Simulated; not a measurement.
# Density of states of glassy 67SiO₂-13Li₂O-10Na₂O-10SrO (mol %)

Glassy 67SiO₂-13Li₂O-10Na₂O-10SrO (mol %). The cell has 113 atoms. It was melted and quenched with a classical force field, then relaxed with the functional used here. Calculated with the PBE functional (a plane-wave cutoff of 420 eV and the Γ point alone). The curves show what each element contributes.

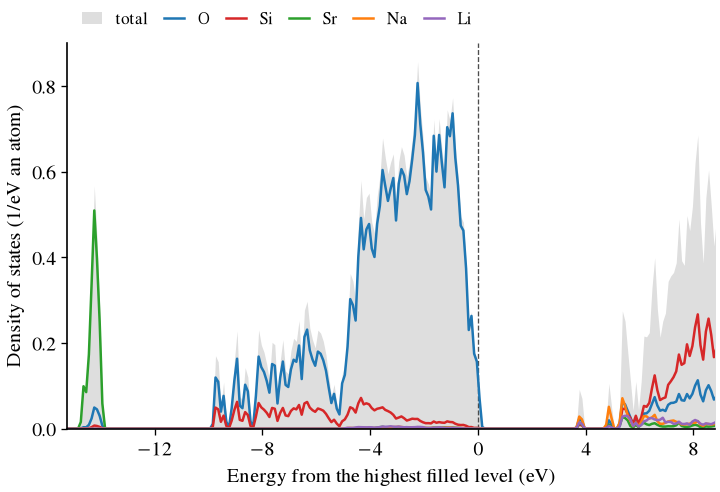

Filled and empty levels are 3.8 eV apart. Only the Γ point was run; other k-points may narrow this a little. The uppermost 1.5 eV of filled states are almost all O p. The coloured curves come from projections on atomic orbitals, which miss part of the empty states. From −14.7 to −13.9 eV lie the Sr p states, 6 electrons an atom. The lone peak at 3.8 eV is a single level: the Γ point catches only the bottom of that band, and more k-points would fill the empty stretch above it. Gaps from PBE are as a rule too small. Another cell of the same composition would give somewhat different levels, above all at the edges of the gap, where single levels can stand apart from the rest.

Cost of the run (SCF and DOS, PBE, Na8Sr4Li10Si26O65, 113 atoms, k-mesh 1×1×1, cutoff 420 eV): 21 s of wall time on 4 threads of Intel Xeon Platinum 8275CL at 3.00GHz (Skylake/Cascade Lake), shared host.
